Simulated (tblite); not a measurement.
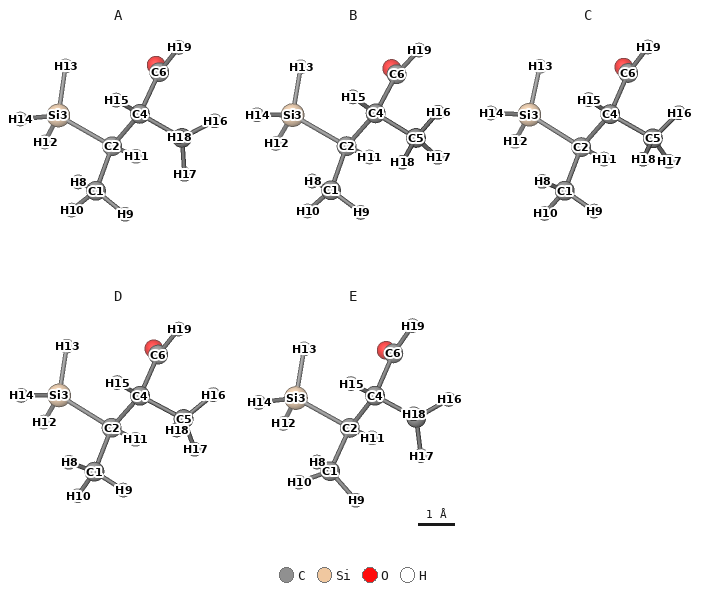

5 geometries from one relaxation of C₅H₁₂OSi, in shuffled order. The picture is a ball-and-stick view, seen at a tilt.

The calculation used GFN2-xTB geometry optimisation, gas phase in tblite. 

**Order the frames from highest to lowest energy.**

E, A, D, C, B. They are steps 0, 38, 62, 71, 125, at +13.0 kcal/mol, +2.82 kcal/mol, +2.02 kcal/mol, +0.94 kcal/mol relative to the last. The largest move after the best rigid fit is that of an H atom, 0.97 Å. Largest moves by element: H 0.97 Å, O 0.20 Å, C 0.19 Å, Si 0.11 Å. Among the contacts that change: C–O 1.242 → 1.199 Å, C–H 1.122 → 1.086 Å, C–H 1.077 → 1.110 Å, C–C 1.504 → 1.536 Å. Among the angles between lasting bonds that change: C–C–H 123.8° → 113.5°, C–C–O 117.8° → 125.9°, C–C–Si 103.6° → 109.4°. Among other motions, groups turn about C–C by about 55°. The energy falls by 13.0 kcal/mol in 125 geometry steps. The run took 1.4 s on 1 thread of Arm Neoverse N1 (shared host).
